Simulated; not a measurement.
**What NaTaS3 (model cell, started as cubic perovskite with Ta in the octahedra) distorts into**

Wanted: the energy along a soft mode of NaTaS3 (model cell, started as cubic perovskite with Ta in the octahedra) and the structure at the end.

Method: DFT PBE, scalar-relativistic, plane waves, PAW; PAW set soft_1.

The structure was built from a prototype and need not be the compound's stable phase.

**1. Set-up**

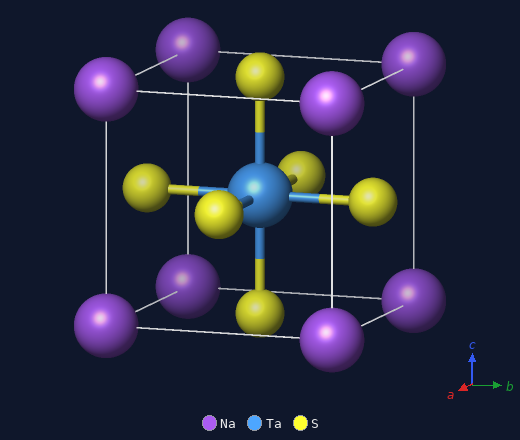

The cell as given, slightly off an axis (sodium purple, tantalum blue, sulfur yellow). Some periodic images of atoms are drawn too.

Structure file:

```cif
data_structure
_symmetry_space_group_name_H-M 'Pm-3m'
_symmetry_Int_Tables_number 221
_cell_length_a 4.8342
_cell_length_b 4.8342
_cell_length_c 4.8342
_cell_angle_alpha 90.000
_cell_angle_beta 90.000
_cell_angle_gamma 90.000
_cell_volume 112.97
loop_
_atom_site_label
_atom_site_type_symbol
_atom_site_symmetry_multiplicity
_atom_site_Wyckoff_symbol
_atom_site_fract_x
_atom_site_fract_y
_atom_site_fract_z
_atom_site_occupancy
Na1 Na 1 a 0.00000 0.00000 0.00000 1
Ta1 Ta 1 b 0.50000 0.50000 0.50000 1
S1 S 3 c 0.50000 0.50000 0.00000 1
```

**2. The dispersion**

The cell comes from relaxations at this level that are not shown. Stability and thermal properties need the whole zone. Linear response on a 2×2×2 q mesh gives force constants as far as a supercell of that size would.

Contents of input.yaml:

```yaml
crystal:
  lattice:
    - [4.8341712185, 0.0, 0.0]
    - [0.0, 4.8341712185, 0.0]
    - [0.0, 0.0, 4.8341712185]
  atoms:
    - { symbol: Na, position: [0.0, 0.0, 0.0] }
    - { symbol: Ta, position: [0.5, 0.5, 0.5] }
    - { symbol: S, position: [0.5, 0.5, 0.0] }
    - { symbol: S, position: [0.5, 0.0, 0.5] }
    - { symbol: S, position: [0.0, 0.5, 0.5] }
kpoints:
  mp_grid: { grid: [8, 8, 8] }
hamiltonian:
  xc: pbe
  pseudopotentials: { kind: paw, paw: { folder: soft_1 } }
scf:
  occupations: { method: methfessel_paxton, width: 0.2 }
output:
  eigenvalues: true
phonons:
  method: dfpt
  qmesh: [2, 2, 2]
  temperatures: { t_max: 1000, t_step: 50 }
  qpath:
    path:
      - [[0.0, 0.0, 0.0], [0.0, 0.5, 0.0], [0.5, 0.5, 0.0], [0.0, 0.0, 0.0], [0.5, 0.5, 0.5], [0.0, 0.5, 0.0]]
      - [[0.5, 0.5, 0.5], [0.5, 0.5, 0.0]]
    npoints: 10
```

Launch:

```console
$ dft run input.yaml --threads 4 --pin off --max-ram 16384MiB --backend cpu --events-out ev --progress --plain --runs-dir out
```

Numbers of over 12 decimals in the logs are rounded to 6 here.

Log:

```text
Engine: dft, aarch64-unknown-linux-gnu
Pseudopotentials: kind: paw
Pseudopotential: Na, paw, valence charge 9, recommended cutoff 420 eV (normal), soft_1/Na.paw
Pseudopotential: Ta, paw, valence charge 13, recommended cutoff 420 eV (normal), soft_1/Ta.paw
Pseudopotential: S, paw, valence charge 6, recommended cutoff 420 eV (normal), soft_1/S.paw
Functional definition: PBE
  parameter kappa = 0.804
  parameter beta = 0.066725
  exchange = pbe_x(kappa = kappa, mu = beta*pi^2/3)
  correlation = pbe_c(beta = beta)
Crystal: 5 atoms, lattice volume = 112.971 Å³
Basis set: ecut = 420 eV, 2205 PW (Γ), exchange–correlation on 72×72×72 points (8 copies of the dense FFT grid, shifted against one another)
Bands: 25, of which v1, the nominal top of the filled ones, is band 20 counted from 1 (19 counted from 0)
Symmetry: 48 space group operations
k-points: 35 of 512
Non-local potential: Na, projectors of the file, l = 0: 3, l = 1: 2, l = 2: 1
Non-local potential: Ta, projectors of the file, l = 0: 3, l = 1: 2, l = 2: 2, l = 3: 1
Non-local potential: S, projectors of the file, l = 0: 2, l = 1: 2, l = 2: 1
PAW form: soft (Blöchl's): semilocal exchange-correlation on the pseudo side does not see the compensation charge
PAW one-centre angular grid: Na, 110 points (default); XC on 64 Gauss nodes
PAW one-centre angular grid: Ta, 590 points (default); XC on 64 Gauss nodes
PAW one-centre angular grid: S, 110 points (default); XC on 64 Gauss nodes
Initial density: superposition of atomic densities (chi_scale 0.1, normalization cell, long waves kept (reshape's long-wave potential 0.00 eV rms))
Initial wavefunctions: pseudopotential atomic-orbital guess
Functional: x = pbe(κ = 0.804, μ = 0.219515), c = pbe(β = 0.066725)
SCF iter   1: F=—  HF=-14130.505119 eV  |F-HF|=—  |Δ(HF+E_count)|=         —  Δρ=3.73e-2  dr2=1.08e0  ethr=3.10e-3  ⟨swp⟩=6.2  Hψ=4262  notcnv=0
preconditioner: auto → Kerker (q_TF=auto, 2.295 Å⁻¹)  [metal: Δε(μ)=0.115 eV  Ē_g=7.823 eV  σ=0.200 eV  W_gap=0.46  n_scr=26 (ndim 8)  ℏωp=17.1 eV  f_vac=0.000  D(μ)=1.11/eV (n_scr^D=6)]
SCF iter   2: F=—  HF=-14130.195179 eV  |F-HF|=—  |Δ(HF+E_count)|=   3.10e-1  S|Δr|=    0.00e0  Δρ=1.90e-2  dr2=3.47e-1  ethr=2.71e-3  ⟨swp⟩=2.0  Hψ=1536  notcnv=0  defer=11
SCF iter   3: F=—  HF=-14130.122754 eV  |F-HF|=—  |Δ(HF+E_count)|=   7.24e-2  S|Δr|=    0.00e0  Δρ=4.85e-3  dr2=3.42e-2  ethr=8.67e-4  ⟨swp⟩=2.0  Hψ=1202  notcnv=0  defer=11
SCF iter   4: F=—  HF=-14130.127706 eV  |F-HF|=—  |Δ(HF+E_count)|=   4.95e-3  S|Δr|=    0.00e0  Δρ=1.45e-3  dr2=2.61e-3  ethr=8.56e-5  ⟨swp⟩=2.1  Hψ=1323  notcnv=0  defer=11
SCF iter   5: F=—  HF=-14130.130388 eV  |F-HF|=—  |Δ(HF+E_count)|=   2.68e-3  S|Δr|=    0.00e0  Δρ=3.57e-4  dr2=4.96e-4  ethr=6.53e-6  ⟨swp⟩=2.1  Hψ=1162  notcnv=0  defer=11
SCF iter   6: F=—  HF=-14130.130582 eV  |F-HF|=—  |Δ(HF+E_count)|=   1.94e-4  S|Δr|=    0.00e0  Δρ=1.38e-4  dr2=5.36e-5  ethr=1.24e-6  ⟨swp⟩=2.1  Hψ=1180  notcnv=0  defer=11
SCF iter   7: F=—  HF=-14130.130588 eV  |F-HF|=—  |Δ(HF+E_count)|=   6.01e-6  S|Δr|=    0.00e0  Δρ=6.02e-5  dr2=1.11e-5  ethr=1.34e-7  ⟨swp⟩=2.6  Hψ=1419  notcnv=0  defer=11
SCF iter   8: F=—  HF=-14130.130585 eV  |F-HF|=—  |Δ(HF+E_count)|=   3.25e-6  S|Δr|=    0.00e0  Δρ=1.43e-5  dr2=4.93e-7  ethr=2.77e-8  ⟨swp⟩=2.1  Hψ=1175  notcnv=0  defer=11
SCF iter   9: F=—  HF=-14130.130584 eV  |F-HF|=—  |Δ(HF+E_count)|=   4.51e-7  S|Δr|=    0.00e0  Δρ=4.53e-6  dr2=3.68e-8  ethr=1.23e-9  ⟨swp⟩=2.3  Hψ=1363  notcnv=0  defer=18
SCF iter  10: F=—  HF=-14130.130585 eV  |F-HF|=—  |Δ(HF+E_count)|=   6.46e-8  S|Δr|=    0.00e0  Δρ=1.05e-6  dr2=1.52e-9  ethr=9.21e-11  ⟨swp⟩=2.1  Hψ=1286  notcnv=0  defer=18
SCF iter  11: F=—  HF=-14130.130585 eV  |F-HF|=—  |Δ(HF+E_count)|=   2.80e-9  S|Δr|=    0.00e0  Δρ=1.45e-7  dr2=2.15e-11  ethr=3.80e-12  ⟨swp⟩=2.0  Hψ=1256  notcnv=0  defer=18
SCF iter  12: F=-14130.130585 eV  HF=-14130.130585 eV  |F-HF|=9.09e-12  |Δ(HF+E_count)|=  4.55e-11  S|Δr|=    0.00e0  Δρ=3.93e-8  dr2=1.36e-12  ethr=1.00e-12  ⟨swp⟩=10.8  Hψ=4685  notcnv=0
the search or the solves at the SCF's close seem to have found levels that the self-consistency loop had missed (the run counts 1). By its estimate they hold under 1e-12 electrons; where the run keeps them, the occupations were computed again with them
SCF 1 converged in 12 iterations: F = -14130.130585 eV  dr2 = 1.36e-12
  greatest PAW one-centre occupation: 0.999 electrons in one spin orbital (limit 2), on the Na atom at site 0 (counted from 0), in its partial waves of l = 0
Initial density: read from a saved state, or passed on in memory by an earlier SCF of this step, an earlier step, the calling program or the single point that the run made first
iter 1 solved again at ethr=1.78e-6 eV; its pass at ethr=3.10e-3 eV (dr2=7.12e-4 eV) is discarded
SCF iter   1: F=—  HF=-14130.130586 eV  |F-HF|=—  |Δ(HF+E_count)|=         —  Δρ=1.39e-6  dr2=1.59e-9  ethr=1.78e-6  ⟨swp⟩=3.1  Hψ=6642  notcnv=0
eigensolver tolerance schedule: the retry pair's looser diagonalisation over-reported the residual by 449049.79 of it (diagonalisation noise at an unbounded share of the residual, at the tolerance the schedule requests for it); recorded, not acted on — ethr = c·dr2/N_el stays at c = 1.0e-1
preconditioner: auto → LDOS  [metal: Δε(μ)=0.118 eV  Ē_g=7.767 eV  σ=0.200 eV  W_gap=0.47  n_scr=26 (ndim 8)  ℏωp=17.1 eV  f_vac=0.030  D(μ)=1.23/eV (n_scr^D=6)  β→1.0]
SCF iter   2: F=—  HF=-14130.130585 eV  |F-HF|=—  |Δ(HF+E_count)|=   1.80e-6  S|Δr|=    0.00e0  Δρ=1.80e-6  dr2=4.62e-9  ethr=3.97e-12  ⟨swp⟩=5.1  Hψ=2895  notcnv=0
SCF iter   3: F=—  HF=-14130.130585 eV  |F-HF|=—  |Δ(HF+E_count)|=   1.06e-9  S|Δr|=    0.00e0  Δρ=9.10e-7  dr2=8.35e-10  ethr=3.97e-12  ⟨swp⟩=2.0  Hψ=1531  notcnv=0
SCF iter   4: F=—  HF=-14130.130585 eV  |F-HF|=—  |Δ(HF+E_count)|=  7.82e-11  S|Δr|=    0.00e0  Δρ=6.07e-7  dr2=3.11e-10  ethr=2.09e-12  ⟨swp⟩=1.9  Hψ=916  notcnv=0
SCF iter   5: F=—  HF=-14130.130585 eV  |F-HF|=—  |Δ(HF+E_count)|=  3.46e-11  S|Δr|=    0.00e0  Δρ=3.99e-7  dr2=1.30e-10  ethr=1.00e-12  ⟨swp⟩=1.0  Hψ=875  notcnv=0
SCF iter   6: F=—  HF=-14130.130585 eV  |F-HF|=—  |Δ(HF+E_count)|=  9.09e-12  S|Δr|=    0.00e0  Δρ=2.53e-7  dr2=5.27e-11  ethr=1.00e-12  ⟨swp⟩=1.0  Hψ=875  notcnv=0
SCF iter   7: F=-14130.130585 eV  HF=-14130.130585 eV  |F-HF|=5.46e-12  |Δ(HF+E_count)|=  7.28e-12  S|Δr|=    0.00e0  Δρ=9.97e-8  dr2=8.11e-12  ethr=1.00e-12  ⟨swp⟩=2.1  Hψ=2149  notcnv=0
SCF 2 converged in 7 iterations: F = -14130.130585 eV  dr2 = 8.11e-12
phonons: the bands overlap, so this run is a metal and interpolates without the dipole-dipole term. If the crystal is really an insulator or semiconductor, its LO-TO splitting is missing
NSCF: frozen V_eff on 35 k-points
WARN: eigensolver did not converge in 13 slots of this pass, the one above among them; of largest residual over every band (k=11): 1 band(s) unlocked (lowest unlocked band 24, counted from 0; max residual 1.28e-3 eV among the unlocked bands, 1.28e-3 eV over every band); of lowest unlocked band (k=0): band 24
NSCF: frozen V_eff on 125 k-points
DFPT response loops at q = (0, 0, 0) (fractional): preconditioner auto → Kerker (q_TF=auto, 2.295 Å⁻¹) (partly filled bands, converged f_vac=0.030); β = 1.00, the filter's whole step (`scf.mixing.beta` (0.50) is not read by the response loops under this deck's `scf.mixing.preconditioner`; to damp them name `kerker` or `kerker_dos`, under which they read `scf.mixing.beta`, and type it under 1.00, their step now; both keys bind the ground state too); Broyden in place of MSR1
NSCF: frozen V_eff on 250 k-points
DFPT response loops at q = (0, 0, -0.5) (fractional): mixed as the last ones told, above
NSCF: frozen V_eff on 250 k-points
DFPT response loops at q = (0, -0.5, -0.5) (fractional): mixed as the last ones told, above
NSCF: frozen V_eff on 250 k-points
DFPT response loops at q = (-0.5, -0.5, -0.5) (fractional): mixed as the last ones told, above
SCF converged after 12 iterations
Stability not checked: this state was not tested for a lower state beside it, because cold or Methfessel-Paxton smearing, or corrected tetrahedra, fill the levels in a way that the test cannot read (fill_not_monotonic; see scf.lower_state_search)
Free energy (F): -14130.130585 eV
Harris-Foulkes:  -14130.130585 eV  (|F-HF|=9.09e-12)
Internal energy: -14130.136879 eV  (E = F + TS)
E sigma→0 (E₀):  -14130.132158 eV
Entropy (-TS):   0.006294 eV (1.259 meV/atom)
Fermi energy:    6.270319 eV
Step filling:    the computed levels leave a gap of 0.1177 eV = 0.6 smearing widths at the electron count; against every level under it full and every level over it empty, smearing changes F+E_penalty+E_count by +4.331 meV and its σ→0 estimate by +2.758 meV
--- Per-component energies (eV) ---
  E_band       = -476.856021
  E_kinetic    = 819.975954
  E_local      = -2982.133698  (includes V_loc(G=0)·N_el)
  E_nonlocal   = 370.341429
  E_hartree    = 1036.664397
  E_xc         = -624.027525
  E_vxc        = -527.962945  (∫ρ·V_xc dr)
  E_paw        = -10423.290732  (= ΣΔE_a)
  E_vpaw       = -230.405653  (= ΣTr[D̂ρ^β])
  E_aug_tail   = 0.000102  (compensation charges beyond the density's cutoff)
  E_ewald      = -2327.666806
  E_smearing   = 0.006294  (= −TS)
  E_closure    = 0.000000  (closes the sum)
  Σ components = -14130.130585   (vs F -14130.130585, Δ=0.00e0)
--- Band table (eV; the first three rows and the last of 35) ---
  k-point 0: bands = [... 16 lower, 5.0101, 5.5563, 5.5563, 5.5563, 5.6902, 5.6902, 5.6902, 8.1632, ... 1 higher]
  k-point 1: bands = [... 16 lower, 4.9384, 5.0039, 5.3839, 5.3839, 5.6982, 6.4487, 6.4487, 8.1700, ... 1 higher]
  k-point 2: bands = [... 16 lower, 4.2261, 4.7758, 5.3758, 5.3758, 5.7177, 7.4008, 7.4008, 8.1841, ... 1 higher]
  k-point 34: bands = [... 16 lower, 1.6717, 6.3422, 6.3422, 6.3422, 9.0123, 9.0429, 9.0429, 9.0429, ... 1 higher]
--- Phonons (Γ-DFPT): 4 representative perturbations + reference (Σ response iterations 12) ---
  ASR residual: 2.310e-5 → 0.000e0 eV/Å²; symmetrization residual: 6.220e-6 eV/Å²
  ASR residual per site (eV/Å²): 1.68e-5 1.39e-5 2.31e-5 2.31e-5 2.31e-5
  Γ frequencies (cm⁻¹): -41.34 -41.34 -41.34 -31.79 -31.79 -31.79 0.00 0.00 0.00 91.24 91.24 91.24 330.66 330.66 330.66
--- Phonons (arbitrary-q DFPT): 4 irreducible q on the 2×2×2 mesh ---
  q = [0.0000, 0.0000, 0.0000] (star 1, of the zone-centre solve; hermiticity 1.22e-6, symmetrization 3.36e-13): -41.34 -41.34 -41.34 -31.79 -31.79 -31.79 0.00 0.00 0.00 91.24 91.24 91.24 330.66 330.66 330.66
  q = [0.0000, 0.0000, -0.5000] (star 3, 9 solved perturbations in 975 linear systems a pass and spin channel, the states on 125 of 512 k-point pairs; hermiticity 5.06e-7, symmetrization 5.37e-13): -33.47 -33.47 -29.49 -29.49 42.72 65.09 65.09 117.27 123.83 141.25 141.25 193.97 324.90 324.90 432.52
  q = [0.0000, -0.5000, -0.5000] (star 3, 9 solved perturbations in 975 linear systems a pass and spin channel, the states on 125 of 512 k-point pairs; hermiticity 5.93e-7, symmetrization 5.70e-14): -108.35 -36.93 -25.89 -22.18 -22.18 123.50 123.50 139.10 139.10 175.87 182.63 182.63 208.09 318.98 467.47
  q = [-0.5000, -0.5000, -0.5000] (star 1, 4 solved perturbations in 350 linear systems a pass and spin channel, the states on 125 of 512 k-point pairs; hermiticity 6.42e-7, symmetrization 1.63e-13): -142.96 -142.96 -108.60 -108.60 -108.60 -19.21 -19.21 -19.21 166.54 166.54 166.54 205.01 205.01 205.01 493.02
  sum rule: each row above includes the acoustic sum rule's correction from the zone centre's row sums; it moved no ω² by more than (0.45 cm⁻¹)²
  mesh force constants: q→R imaginary residual 2.89e-18; ASR residual 2.310e-5 → 0.000e0 eV/Å²; symmetrization residual 1.243e-14 eV/Å²
  interpolated dispersion: 62 rows × 15 modes
  density of states and harmonic sums: on the 14×14×14 q-mesh, interpolated from the force constants of a 2×2×2 supercell (no non-analytic term)
  largest difference from the sums on the solved wave vectors: F 3.50e-1 eV, S 4.69e-4 and C_V 1.21e-4 eV/K
  zero-point energy: 0.118427 eV/cell   skipped modes (ω ≤ 0): 528, of them read as no rigid motion or as one in doubt: 525 (4.121e0 modes/cell left out, lowest -142.96 cm⁻¹)   left out of the sums: 2.75e-1 of the cell's modes: C_V's classical limit lies that fraction below 3 k_B per atom; for a crystal, a wire or a layer, F and S can be off by more, and a phonons.interpolated_qmesh denser along its periods is the remedy for the sampling
```

The job ended after 3.6 min (4 threads of Arm Neoverse V1, shared host; peak memory 1.1 GiB).

Numbers from this step:

```yaml
volume_per_atom: 22.59 Å³
gap_on_the_k_mesh: 0 eV
sum_rule_residual_before_enforcement: 2.31e-5 eV/Å²
lowest_frequency_on_the_path: -143.0 cm⁻¹
point_group: m-3m
highest_frequency_on_the_path_or_at_a_solved_wavevector: 493.0 cm⁻¹
highest_optical_mode_at_the_zone_centre_no_lo_to_term: 330.7 cm⁻¹
lowest_optical_zone_centre_mode: -41.34 cm⁻¹
lowest_mode_on_the_q_mesh_acoustic_modes_at_gamma_apart: -143.0 cm⁻¹
```

Frequencies (cm⁻¹) solved at each irreducible wavevector; negative means imaginary. Frequencies by wavevector, by row:

```csv
q in reciprocal lattice units,star,mode 1,mode 2,mode 3,mode 4,mode 13,mode 14,mode 15
0 0 0,1,-41.3,-41.3,-41.3,-31.8,330.7,330.7,330.7
0 0 -0.5,3,-33.5,-33.5,-29.5,-29.5,324.9,324.9,432.5
0 -0.5 -0.5,3,-108.3,-36.9,-25.9,-22.2,208.1,319,467.5
-0.5 -0.5 -0.5,1,-143,-143,-108.6,-108.6,205,205,493
```

Interpolated from a 2×2×2 q mesh. Phonon branches along the path, in cm⁻¹:

```csv
point,branch 1,branch 2,branch 3,branch 4,branch 12,branch 13,branch 14,branch 15
Γ,-41,-41,-41,-32,91,331,331,331
X,-34,-34,-30,-30,194,325,325,432
M,-108,-37,-26,-22,183,208,319,468
Γ,-41,-41,-41,-32,91,331,331,331
R,-143,-143,-109,-109,205,205,205,493
X,-34,-34,-30,-30,194,325,325,432
jump to R,-143,-143,-109,-109,205,205,205,493
M,-108,-37,-26,-22,183,208,319,468
```

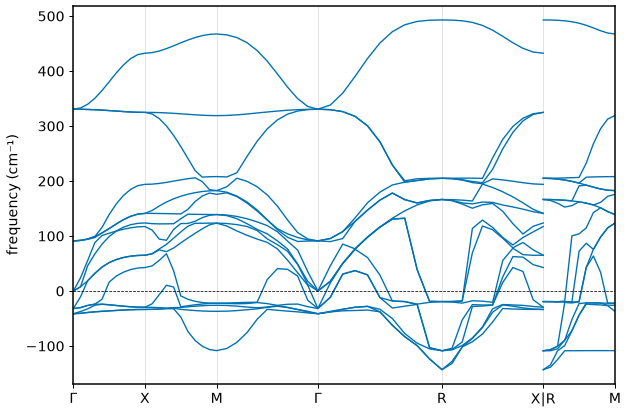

Phonon branches along the path.

Symmetry leaves 4 wavevectors to solve. The lowest mode among them, the acoustic zeros apart, lies at q = (-0.5, -0.5, -0.5) and is imaginary, 143.0i cm⁻¹, so the energy falls along it.

**3. The mode frozen in, largest atomic shift 0 Å**

The mode followed lies at q = (-0.5, -0.5, -0.5) with frequency 108.6i cm⁻¹ and is 3-fold degenerate, one of the unstable modes though not the softest. At small amplitude the distorted cell has space group no. 140 by a symmetry search on the positions. The undistorted cell that holds it gives the zero of energy on the same k mesh.

System of this step: NaTaS3 (model cell, started as cubic perovskite with Ta in the octahedra). Symmetry: Pm-3m, No. 221, cubic system. Conventional cell: a = 4.834 Å, b = 4.834 Å, c = 4.834 Å, α = 90.00°, β = 90.00°, γ = 90.00°. Na has 12 S at 3.42 Å nearest. Ta has 6 S at 2.42 Å nearest. S has 2 Ta at 2.42 Å and 4 Na at 3.42 Å nearest. Farther neighbours and most contacts between anions are not listed.

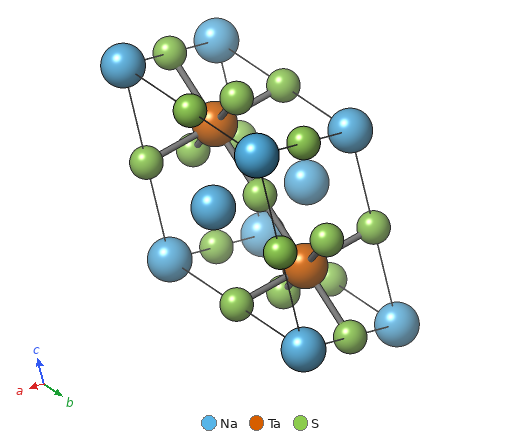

The cell of this step (sodium blue, tantalum orange, sulfur green). Some periodic images of atoms are drawn too.

input.yaml, the sections that differ from step 2:

```yaml
crystal:
  lattice:
    - [4.8341712185, 4.8341712185, 0.0]
    - [4.8341712185, 0.0, 4.8341712185]
    - [4.8341712185, 0.0, -4.8341712185]
  atoms:
    - { symbol: Na, position: [0.0, 0.0, 0.0] }
    - { symbol: Na, position: [0.0, 0.5, 0.5] }
    - { symbol: Ta, position: [0.5, 0.25, 0.75] }
    - { symbol: Ta, position: [0.5, 0.75, 0.25] }
    - { symbol: S, position: [0.5, 0.0, 0.0] }
    - { symbol: S, position: [0.5, 0.5, 0.5] }
    - { symbol: S, position: [0.0, 0.5, 0.0] }
    - { symbol: S, position: [0.0, 0.0, 0.5] }
    - { symbol: S, position: [0.5, 0.0, 0.5] }
    - { symbol: S, position: [0.5, 0.5, 0.0] }
output:
  forces: true
  stress: true
  eigenvalues: true
# kpoints, hamiltonian, scf: as in step 2
# phonons: removed
```

Log:

```text
[...]
Crystal: 10 atoms, lattice volume = 225.942 Å³
Basis set: ecut = 420 eV, 4477 PW (Γ), exchange–correlation on 96×96×96 points (8 copies of the dense FFT grid, shifted against one another)
Bands: 50, of which v1, the nominal top of the filled ones, is band 40 counted from 1 (39 counted from 0)
Symmetry: 96 space group operations
[...]
k-points: 29 of 512
[...]
k-point 0: bands = [... 36 lower, 5.5507, 5.7241, 5.7241, 5.7241, 6.3279, 6.3279, 6.3279, 8.1995, ... 6 higher]
  k-point 1: bands = [... 36 lower, 5.3628, 6.1478, 6.1543, 6.1543, 6.2148, 6.2148, 6.2623, 8.4692, ... 6 higher]
  k-point 2: bands = [... 36 lower, 5.1689, 5.9272, 5.9272, 6.0848, 6.5826, 6.7411, 6.7411, 8.4640, ... 6 higher]
  k-point 28: bands = [... 36 lower, 4.5295, 4.5295, 5.5577, 5.5577, 7.4488, 7.4488, 8.5815, 8.5815, ... 6 higher]
[key lines of the parts left out:]
SCF converged after 9 iterations
Free energy (F): -28260.253658 eV
Fermi energy:    6.213875 eV
P = ⅓ Tr σ = -0.0812 GPa (-0.812 kbar)
```

It took 5.6 s on 4 threads; peak memory 0.71 GiB.

Numbers from this step:

* pressure: -0.08120 GPa
* gap on the k-mesh: 0.01873 eV
* energy from the undistorted cell: 0 meV/atom

The run ends at a pressure of -0.08 GPa.

[end of part 1 of 3]

[Logs are printed without paths, hosts, clocks, repeated set-up lines and the standing remarks that a program may print on its own settings, such as how far it seeks lower states.]

[Hosts, paths, dates, database ids (printed as entryN), source tags and the programs' standing remarks are cut or masked in the printed files.]
